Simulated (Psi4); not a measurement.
Single-point calculation of BOF

BOF, SMILES O=BF, computed with CCSD/def2-SVPD, RHF (Psi4 1.11).

The geometry comes from this level: PBE0-D4/def2-TZVP.

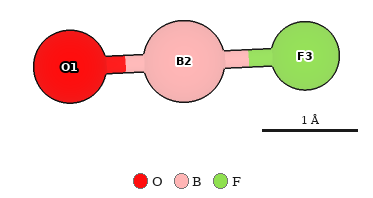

Figure 1. The structure as given in the input (ball-and-stick view, seen at a tilt; atoms are numbered from 1 in the order of the input).

**The input (bfo.py)**
```python
import psi4

psi4.set_memory(1600000000)
psi4.set_num_threads(1)
psi4.core.set_output_file('psi4.out', False)

m = psi4.geometry("""
O      0.983100    -0.565100     0.479900
B      0.020300    -0.011600     0.009900
F     -1.003400     0.576800    -0.489800
symmetry c1
""")

psi4.set_options({
    'basis': 'def2-SVPD',
    'scf_type': 'pk',
    'num_frozen_docc': 3,
    'guess': 'core',
})

E, wfn = psi4.energy("ccsd", return_wfn=True)
print('E =', round(E, 9))
```

Machine: 1 thread of Intel Xeon @ 2.50GHz (Skylake/Cascade Lake), 64 GiB of memory available, shared host.

Launched with:
```bash
python bfo.py
```

**The program's output**
```
=> Loading Basis Set <=

    Name: DEF2-SVPD
    Role: ORBITAL
    Keyword: BASIS

         ---------------------------------------------------------
                                   SCF
                              RHF Reference
                        1 Threads,   1525 MiB Core
         ---------------------------------------------------------

  ==> Geometry <==

    Molecular point group: c1
    Full point group: C1

    Geometry (in Angstrom), charge = 0, multiplicity = 1:

       Center              X                  Y                   Z               Mass
    ------------   -----------------  -----------------  -----------------  -----------------
         O            0.000039578204    -0.000002129616     1.316131406534    15.994914619570
         B            0.000039578204    -0.000002129616     0.110210144594    11.009305360000
         F           -0.000056256230     0.000003027024    -1.171927262547    18.998403162730

  Running in c1 symmetry.

  Rotational constants: A = 933332776.82039  B =      0.31257  C =      0.31257 [cm^-1]
  Rotational constants: A = 27980612729495.05859  B =   9370.53045  C =   9370.53045 [MHz]
  Nuclear repulsion =   51.438950129702292

  Charge       = 0
  Multiplicity = 1
  Electrons    = 22
  Nalpha       = 11
  Nbeta        = 11

  ==> Algorithm <==

  SCF Algorithm Type is PK.
  DIIS enabled.
  MOM disabled.
  Fractional occupation disabled.
  Guess Type is CORE.
  Energy threshold   = 1.00e-08
  Density threshold  = 1.00e-08
  Integral threshold = 1.00e-12

  ==> Primary Basis <==

  Basis Set: DEF2-SVPD
    Blend: DEF2-SVPD
    Number of shells: 26
    Number of basis functions: 66
    Number of Cartesian functions: 72
    Spherical Harmonics?: true
    Max angular momentum: 2

  ==> Integral Setup <==

  Using in-core PK algorithm.
   Calculation information:
      Number of atoms:                   3
      Number of AO shells:              26
      Number of primitives:             44
      Number of atomic orbitals:        72
      Number of basis functions:        66

      Integral cutoff                 1.00e-12
      Number of threads:                 1

  Performing in-core PK
  Using 4890732 doubles for integral storage.
  We computed 61275 shell quartets total.
  Whereas there are 61776 unique shell quartets.

  ==> DiskJK: Disk-Based J/K Matrices <==

    J tasked:                  Yes
    K tasked:                  Yes
    wK tasked:                  No
    Memory [MiB]:             1144
    Schwarz Cutoff:          1E-12

  Minimum eigenvalue in the overlap matrix is 4.7525429133E-04.
  Reciprocal condition number of the overlap matrix is 8.4307787049E-05.
    Using symmetric orthogonalization.

  ==> Pre-Iterations <==

  SCF Guess: Core (One-Electron) Hamiltonian.

   -------------------------------------------------------
    Irrep   Nso     Nmo     Nalpha   Nbeta   Ndocc  Nsocc
   -------------------------------------------------------
     A         66      66      11      11      11       0
   -------------------------------------------------------
    Total      66      66      11      11      11       0
   -------------------------------------------------------

  ==> Iterations <==

                        Total Energy        Delta E     RMS |[F,P]|

   @RHF iter   1:  -185.67108344360770   -1.85671e+02   6.97889e-02 ADIIS/DIIS
   @RHF iter   2:  -183.71352301789480    1.95756e+00   5.61059e-02 ADIIS/DIIS
   @RHF iter   3:  -198.44896977722379   -1.47354e+01   1.80109e-02 ADIIS/DIIS
   @RHF iter   4:  -198.91092837723204   -4.61959e-01   2.97663e-03 ADIIS/DIIS
   @RHF iter   5:  -198.92773972217211   -1.68113e-02   5.75454e-04 ADIIS/DIIS
   @RHF iter   6:  -198.92822463697954   -4.84915e-04   1.89905e-04 ADIIS/DIIS
   @RHF iter   7:  -198.92829104096481   -6.64040e-05   8.10973e-05 DIIS
   @RHF iter   8:  -198.92830426806165   -1.32271e-05   9.78738e-06 DIIS
   @RHF iter   9:  -198.92830485039670   -5.82335e-07   4.00042e-06 DIIS
   @RHF iter  10:  -198.92830492712810   -7.67314e-08   8.24428e-07 DIIS
   @RHF iter  11:  -198.92830493306982   -5.94173e-09   2.96360e-07 DIIS
   @RHF iter  12:  -198.92830493376604   -6.96218e-10   8.48817e-08 DIIS
   @RHF iter  13:  -198.92830493383718   -7.11395e-11   1.28151e-08 DIIS
   @RHF iter  14:  -198.92830493383832   -1.13687e-12   2.21380e-09 DIIS
  Energy and wave function converged.

  ==> Post-Iterations <==

    Orbital Energies [Eh]
    ---------------------

    Doubly Occupied:

       1A    -26.394775     2A    -20.568013     3A     -7.737617
       4A     -1.689615     5A     -1.326290     6A     -0.860968
       7A     -0.773737     8A     -0.773737     9A     -0.638603
      10A     -0.530588    11A     -0.530588

    Virtual:

      12A      0.042314    13A      0.146780    14A      0.148307
      15A      0.148307    16A      0.182844    17A      0.206936
      18A      0.212921    19A      0.212921    20A      0.215286
      21A      0.215286    22A      0.258187    23A      0.258187
      24A      0.322966    25A      0.416805    26A      0.416805
      27A      0.445855    28A      0.512421    29A      0.520753
      30A      0.520753    31A      0.620032    32A      0.647528
      33A      0.647528    34A      0.681072    35A      0.727108
      36A      0.727108    37A      0.812405    38A      0.812405
      39A      0.860056    40A      1.053666    41A      1.053666
      42A      1.062873    43A      1.325094    44A      1.419425
      45A      1.419425    46A      1.508270    47A      1.508270
      48A      1.691243    49A      1.721117    50A      1.721117
      51A      1.784999    52A      1.858405    53A      1.858405
      54A      2.043458    55A      2.238152    56A      2.756812
      57A      3.197554    58A      3.197554    59A      3.405189
      60A      3.405189    61A      3.618876    62A      3.618876
      63A      3.988641    64A      3.988641    65A      4.138683
      66A      4.572020

    Final Occupation by Irrep:
              A
    DOCC [    11 ]
    NA   [    11 ]
    NB   [    11 ]

  @RHF Final Energy:  -198.92830493383832

   => Energetics <=

    Nuclear Repulsion Energy =             51.4389501297022917
    One-Electron Energy =                -377.0854481010067047
    Two-Electron Energy =                 126.7181930374660936
    Total Energy =                       -198.9283049338383194

Computation Completed

Properties will be evaluated at   0.000000,   0.000000,   0.000000 [a0]

Properties computed using the SCF density matrix

 Multipole Moments:

 ------------------------------------------------------------------------------------
     Multipole            Electronic (a.u.)      Nuclear  (a.u.)        Total (a.u.)
 ------------------------------------------------------------------------------------

 L = 1.  Multiply by 2.5417464519 to convert [e a0] to [Debye]
 Dipole X            :          0.0000360            0.0000155            0.0000515
 Dipole Y            :         -0.0000019           -0.0000008           -0.0000028
 Dipole Z            :         -1.9669414            1.0067641           -0.9601773
 Magnitude           :                                                    0.9601773

 ------------------------------------------------------------------------------------

	total time  =          1 seconds =       0.02 minutes
 MINTS: Wrapper to libmints.

   Calculation information:
      Number of threads:                 1
      Number of atoms:                   3
      Number of AO shells:              26
      Number of SO shells:              26
      Number of primitives:             44
      Number of atomic orbitals:        72
      Number of basis functions:        66

      Number of irreps:                  1
      Integral cutoff                 1.00e-12
      Number of functions per irrep: [  66 ]

 OEINTS: Overlap, kinetic, potential, dipole, and quadrupole integrals
         stored in file 35.

      Computing two-electron integrals...done
      Computed 1631081 non-zero two-electron integrals.
        Stored in file 33.

	Wfn Parameters:
	--------------------
	Wavefunction         = CCSD
	Number of irreps     = 1
	Number of MOs        = 66
	Number of active MOs = 63
	AO-Basis             = NONE
	Semicanonical        = false
	Reference            = RHF
	Print Level          = 1

	IRREP	# MOs	# FZDC	# DOCC	# SOCC	# VIRT	# FZVR
	-----	-----	------	------	------	------	------
	 A	   66	    3	    8	    0	    55	    0
	Transforming integrals...
	IWL integrals will be deleted.
	(OO|OO)...
	Presorting SO-basis two-electron integrals.
	Sorting File: SO Ints (nn|nn) nbuckets = 1
	Constructing frozen core operators
	Starting first half-transformation.
	Sorting half-transformed integrals.
	First half integral transformation complete.
	Starting second half-transformation.
	Two-electron integral transformation complete.
	(OO|OV)...
	Starting second half-transformation.
	Two-electron integral transformation complete.
	(OO|VV)...
	Starting second half-transformation.
	Two-electron integral transformation complete.
	(OV|OO)...
	Starting first half-transformation.
	Sorting half-transformed integrals.
	First half integral transformation complete.
	Starting second half-transformation.
	Two-electron integral transformation complete.
	(OV|OV)...
	Starting second half-transformation.
	Two-electron integral transformation complete.
	(OV|VV)...
	Starting second half-transformation.
	Two-electron integral transformation complete.
	(VV|OO)...
	Starting first half-transformation.
	Sorting half-transformed integrals.
	First half integral transformation complete.
	Starting second half-transformation.
	Two-electron integral transformation complete.
	(VV|OV)...
	Starting second half-transformation.
	Two-electron integral transformation complete.
	(VV|VV)...
	Starting second half-transformation.
	Two-electron integral transformation complete.
	Frozen core energy     =   -182.44524595381563

	Size of irrep 0 of <ab|cd> integrals:      9.151 (MW) /     73.205 (MB)
	Total:                                     9.151 (MW) /     73.205 (MB)

	Size of irrep 0 of <ia|bc> integrals:      1.331 (MW) /     10.648 (MB)
	Total:                                     1.331 (MW) /     10.648 (MB)

	Size of irrep 0 of tijab amplitudes:       0.194 (MW) /      1.549 (MB)
	Total:                                     0.194 (MW) /      1.549 (MB)

	Nuclear Rep. energy          =     51.43895012970229
	SCF energy                   =   -198.92830493383832
	One-electron energy          =   -121.59576687524989
	Two-electron energy          =     53.67375776552478
	Reference energy             =   -198.92830493383843

	total time  =          1 seconds =       0.02 minutes
            **************************
            *                        *
            *        CCENERGY        *
            *                        *
            **************************

    Nuclear Rep. energy (wfn)     =   51.438950129702292
    SCF energy          (wfn)     = -198.928304933838319
    Reference energy    (file100) = -198.928304933838433

    Input parameters:
    -----------------
    Wave function   =     CCSD
    Reference wfn   =     RHF
    Brueckner       =     No
    Memory (Mbytes) =     1600.0
    Maxiter         =     50
    R_Convergence   =     1.0e-07
    E_Convergence   =     1.0e-06
    Restart         =     Yes
    DIIS            =     Yes
    AO Basis        =     NONE
    ABCD            =     NEW
    Cache Level     =     2
    Cache Type      =     LOW
    Print Level     =     1
    Num. of threads =     1
    # Amps to Print =     10
    Print MP2 Amps? =     No
    Analyze T2 Amps =     No
    Print Pair Ener =     No
    Local CC        =     No
    SCS-MP2         =     False
    SCSN-MP2        =     False
    SCS-CCSD        =     False

MP2 correlation energy -0.4610726399400731
                Solving CC Amplitude Equations
                ------------------------------
  Iter             Energy              RMS        T1Diag      D1Diag    New D1Diag    D2Diag
  ----     ---------------------    ---------   ----------  ----------  ----------   --------
     0        -0.461072639940073    0.000e+00    0.000000    0.000000    0.000000    0.135010
     1        -0.447169085101790    7.248e-02    0.015363    0.037589    0.037589    0.129583
     2        -0.458877829779285    2.702e-02    0.014392    0.035170    0.035170    0.138030
     3        -0.462460141650211    1.094e-02    0.017246    0.042557    0.042557    0.142257
     4        -0.462244911443970    2.025e-03    0.017553    0.043392    0.043392    0.142891
     5        -0.462226873433681    7.402e-04    0.017626    0.043643    0.043643    0.143093
     6        -0.462247258899096    1.994e-04    0.017650    0.043730    0.043730    0.143170
     7        -0.462245833287630    5.727e-05    0.017648    0.043733    0.043733    0.143173
     8        -0.462244741260404    1.468e-05    0.017648    0.043734    0.043734    0.143174
     9        -0.462245156381667    5.128e-06    0.017648    0.043735    0.043735    0.143175
    10        -0.462244890605366    1.752e-06    0.017648    0.043735    0.043735    0.143175
    11        -0.462244893967409    5.037e-07    0.017648    0.043735    0.043735    0.143175
    12        -0.462244870012411    1.846e-07    0.017648    0.043735    0.043735    0.143175
    13        -0.462244866184364    4.786e-08    0.017648    0.043735    0.043735    0.143175

    Iterations converged.

    Largest TIA Amplitudes:
              4   6        -0.0235997326
              3   7        -0.0235997191
              7   6        -0.0220865837
              6   7        -0.0220865689
              4   2        -0.0168159455
              3   3        -0.0168159222
              6  11        -0.0141804725
              7  10        -0.0141804711
              7   2        -0.0140901185
              6   3        -0.0140900986

    Largest TIjAb Amplitudes:
      7   7   6   6        -0.0258874999
      6   6   7   7        -0.0258874646
      7   7   2   2        -0.0189950015
      6   6   3   3        -0.0189949510
      7   7   2   6        -0.0187069023
      7   7   6   2        -0.0187069023
      6   6   3   7        -0.0187068636
      6   6   7   3        -0.0187068636
      6   7   7   6        -0.0186555830
      7   6   6   7        -0.0186555830

    SCF energy       (wfn)                    = -198.928304933838319
    Reference energy (file100)                = -198.928304933838433

    Opposite-spin MP2 correlation energy      =   -0.333514935969680
    Same-spin MP2 correlation energy          =   -0.127557703970393
    Singles MP2 correlation energy            =   -0.000000000000000
    MP2 correlation energy                    =   -0.461072639940073
      * MP2 total energy                      = -199.389377573778518

    Opposite-spin CCSD correlation energy     =   -0.352106032595546
    Same-spin CCSD correlation energy         =   -0.110138833588818
    Singles CCSD correlation energy           =    0.000000000000000
    CCSD correlation energy                   =   -0.462244866184364
      * CCSD total energy                     = -199.390549800022796
```

**Standard output**
```
E = -199.3905498
```

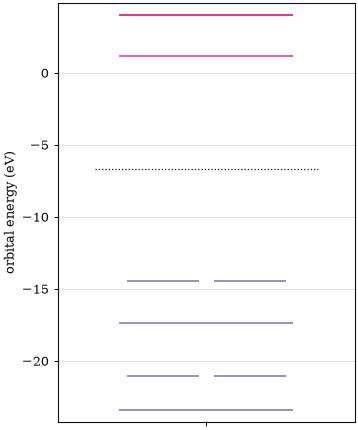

Figure 2. Orbital energies near the frontier (SCF reference); the dotted line parts filled from empty levels, and levels within 0.02 eV of each other stand side by side. Highest filled −14.44 eV, lowest empty 1.15 eV, 15.59 eV apart.

**Key numbers**

- outcome: converged
- total energy: −199.390550 hartree
- SCF energy: −198.928305 hartree
- MP2 energy: −199.389378 hartree
- CCSD energy: −199.390550 hartree
- correlation energy: −0.462245 hartree
- basis functions: 66
- T1 diagnostic: 0.018
- HOMO of the SCF reference: −14.44 eV
- LUMO of the SCF reference: 1.15 eV
- wall time: 7.8 s
- peak memory: 0.34 GiB
